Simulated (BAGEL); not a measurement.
**BH2 (boron dihydride): UHF/6-31G(d) (density fitting with qzvpp-jkfit, spherical functions)**

Aim: the electronic atomisation energy of BH2 (boron dihydride) at UHF/6-31G* (density fitting with qzvpp-jkfit, spherical functions), from 3 runs. 

Program for the calculation: BAGEL 1.2.2.

12 further runs of the same task are left out: 12 set aside as unsound or not needed.

## (1) The system as given

BH2: 3 atoms, total charge 0, spin state doublet. As SMILES, `[BH2]`. The coordinates come from a GFN2-xTB relaxation.

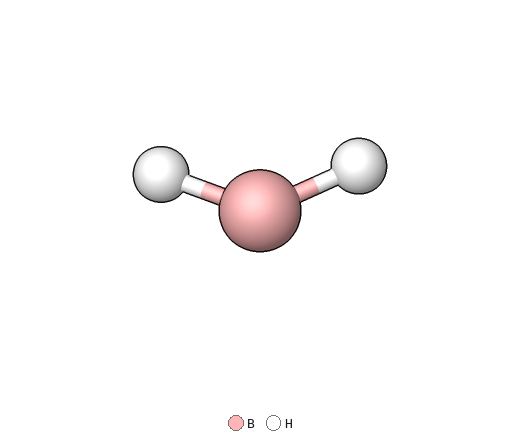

The structure, seen from a chosen angle (boron pink, hydrogen white).

## (2) A single-point energy at UHF/6-31G(d) (density fitting with qzvpp-jkfit, spherical functions)

input.json reads:

```json
{ "bagel" : [

{
  "title" : "molecule",
  "basis" : "6-31gs.json",
  "df_basis" : "qzvpp-jkfit",
  "angstrom" : "true",
  "geometry" : [
    { "atom" : "B", "xyz" : [    0.262840,   -0.166230,    0.128640 ] },
    { "atom" : "H", "xyz" : [    0.280020,    0.985320,    0.260980 ] },
    { "atom" : "H", "xyz" : [   -0.542860,   -0.819090,   -0.389630 ] }
  ]
},
{ "title" : "uhf", "charge" : 0, "nopen" : 1 },
{ "title" : "print", "file" : "orbitals.molden", "orbitals" : "true" }

]}
```

The basis set 6-31G* is read from a file made from the Basis Set Exchange's data (not shown).

Run with:

```console
BAGEL_NUM_THREADS=1 BAGEL input.json > input.out
```

What it wrote:

```text
* using 1 threads per process

  ===============================================================
  ===============================================================

  *** Geometry ***

  { "atom" : "B", "xyz" : [      0.496696,     -0.314129,      0.243094 ] },
  { "atom" : "H", "xyz" : [      0.529161,      1.861985,      0.493181 ] },
  { "atom" : "H", "xyz" : [     -1.025857,     -1.547856,     -0.736294 ] },

  Number of auxiliary basis functions:      111

  Since a DF basis is specified, we compute 2- and 3-index integrals:
    o Being stored without compression. Storage requirement is 0.000 GB

  Number of basis functions:       18
  Number of electrons      :        7

    * METHOD: MOLECULE                             0.01

  *** Open-shell HF ***

  === Nuclear Repulsion ===
     4.8182438468

      * DIIS with orbital gradients will be used.

  === UHF iteration (6-31gs.json) ===
      0        -25.72356206          0.04067026           0.00
      1        -25.74469599          0.01381917           0.00
      2        -25.74767579          0.00578268           0.00
      3        -25.74844480          0.00105813           0.00
      4        -25.74850246          0.00010975           0.00
      5        -25.74850730          0.00002553           0.00
      6        -25.74850804          0.00001454           0.00
      7        -25.74850834          0.00000472           0.00
      8        -25.74850835          0.00000153           0.00
      9        -25.74850835          0.00000017           0.00
     10        -25.74850835          0.00000002           0.00
     11        -25.74850835          0.00000001           0.00
    * SCF iteration converged.

    * S^2 (UHF) is 0.7523

    * Permanent dipole moment:
           (    0.083893,    -0.053086,     0.041057) a.u.

    * METHOD: UHF                                  0.03

    * METHOD: PRINT                                0.00

  ===============================================================
```

Wall time 0.24 s (1 thread of Intel Xeon Platinum 8488C (Sapphire Rapids), shared host).

## (3) The B atom at the same level

input.json reads:

```json
{ "bagel": [

{
  "title": "molecule",
  "basis": "6-31gs.json",
  "df_basis": "qzvpp-jkfit",
  "angstrom": true,
  "geometry": [
    { "atom": "B", "xyz": [    0.000000,    0.000000,    0.000000 ] }
  ]
},
{
  "title": "uhf",
  "nopen": 1
},
{
  "title": "print",
  "file": "orbitals.molden",
  "orbitals": true
}

]}
```

The basis set 6-31G* is read from a file made from the Basis Set Exchange's data (not shown).

Run with:

```console
BAGEL_NUM_THREADS=1 BAGEL input.json > input.out
```

What it wrote:

```text
* using 1 threads per process

  ===============================================================
  ===============================================================

  *** Geometry ***

  { "atom" : "B", "xyz" : [      0.000000,      0.000000,      0.000000 ] },

  Number of auxiliary basis functions:       75

  Since a DF basis is specified, we compute 2- and 3-index integrals:
    o Being stored without compression. Storage requirement is 0.000 GB

  Number of basis functions:       14
  Number of electrons      :        5

    * METHOD: MOLECULE                             0.01

  *** Open-shell HF ***

  === Nuclear Repulsion ===
     0.0000000000

      * DIIS with orbital gradients will be used.

  === UHF iteration (6-31gs.json) ===
      0        -24.51186099          0.00975244           0.00
      1        -24.51999017          0.00446414           0.00
      2        -24.52154717          0.00204962           0.00
      3        -24.52196699          0.00003083           0.00
      4        -24.52197076          0.00001308           0.00
      5        -24.52197131          0.00000319           0.00
      6        -24.52197135          0.00000010           0.00
      7        -24.52197135          0.00000001           0.00
    * SCF iteration converged.

    * S^2 (UHF) is 0.7538

    * Permanent dipole moment:
           (   -0.000000,     0.000000,    -0.000000) a.u.

    * METHOD: UHF                                  0.01

    * METHOD: PRINT                                0.00

  ===============================================================
```

Wall time 0.24 s (1 thread of Intel Xeon Platinum 8488C (Sapphire Rapids), shared host).

## (4) The H atom at the same level

hf.json reads:

```json
{ "bagel": [

{
  "title": "molecule",
  "basis": "6-31gs.json",
  "df_basis": "qzvpp-jkfit",
  "angstrom": true,
  "geometry": [
    { "atom": "H", "xyz": [    0.000000,    0.000000,    0.000000 ] }
  ]
},
{
  "title": "uhf",
  "nopen": 1
},
{
  "title": "print",
  "file": "orbitals.molden",
  "orbitals": true
}

]}
```

The basis set 6-31G* is read from a file made from the Basis Set Exchange's data (not shown).

Run the same way, it converges to -0.49823 Eh (log not shown).

## (5) Summary of results

At UHF/6-31G* (density fitting with qzvpp-jkfit, spherical functions):

| quantity | value |
| --- | --- |
| molecule: total energy | -25.74851 Eh |
| molecule: dipole moment | 0.27 D |
| molecule: ⟨S²⟩ | 0.752 |
| B atom: total energy | -24.52197 Eh |
| B atom: dipole moment | 0.00 D |
| B atom: ⟨S²⟩ | 0.754 |
| H atom: total energy | -0.49823 Eh |
| H atom: dipole moment | 0.00 D |
| H atom: ⟨S²⟩ | 0.750 |
| electronic atomisation energy | 6.261 eV |

Taking the molecule apart into free atoms costs 6.26 eV (604 kJ/mol), before zero-point energy and without spin-orbit coupling. Hartree–Fock lacks the correlation of the bonding pairs, which as a rule makes this value much too low; in minimal bases other errors can mask that.
